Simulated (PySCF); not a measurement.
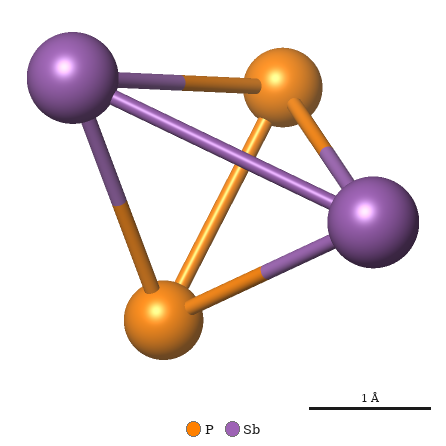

The picture shows a molecular structure as a ball-and-stick model.

The computed structure is the end point of a PBE0-D3(BJ)/def2-SVP optimisation. No frequency run is at hand to confirm it as a minimum.

Which formula does it have?

Sb₂P₂, 4 atoms: 2 antimony and 2 phosphorus.

How many bonds of each kind are drawn?

4 P–Sb, 1 P–P, 1 Sb–Sb. Sticks follow a distance rule.

Cost: the PBE0-D3(BJ)/def2-SVP geometry optimisation behind this (4 atoms in its input) took 20 s (wall time) on one thread of Arm Neoverse V1, with a peak memory of 0.34 GiB. The host was shared with other jobs, which can slow a run.
